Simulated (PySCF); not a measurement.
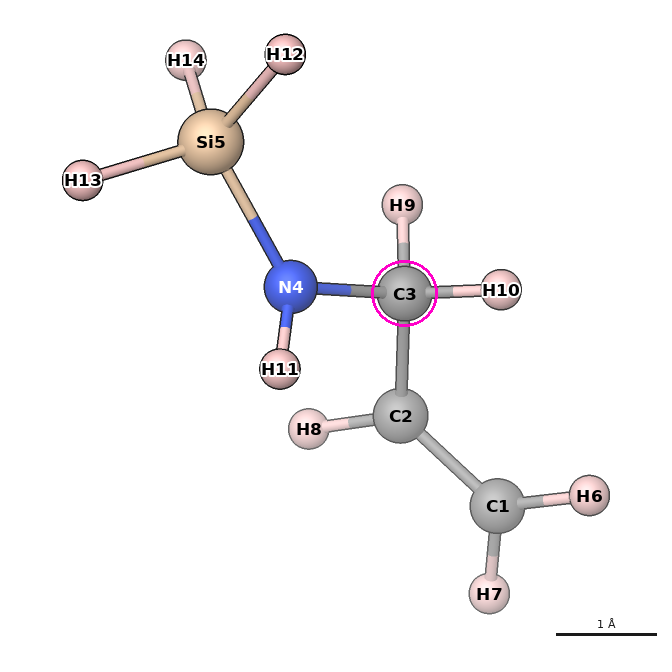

Orthographic view. Distant atoms are faded towards the background colour. The geometry was computed by an optimisation with PBE0-D3(BJ)/def2-SVP. No frequency run is at hand to confirm it as a minimum.

### Name the neighbours of the circled atom.

The circled atom is C3; it is bonded to C2, N4, H9, H10.

### What is the shortest path along bonds from the circled atom to H13?

C3–N4–Si5–H13, 3 bonds; through space the two are 3.97 Å apart.

### Of C3 and N4, which is nearer the viewer?

N4; the bond to C3 points away from the viewer, so it looks shorter than its 1.45 Å.

Time and hardware: the PBE0-D3(BJ)/def2-SVP geometry optimisation behind this (14 atoms in its input) needed 34 s of wall time on one thread of Arm Neoverse V2, with a peak memory of 0.5 GiB. The host was shared, so the time is rough.
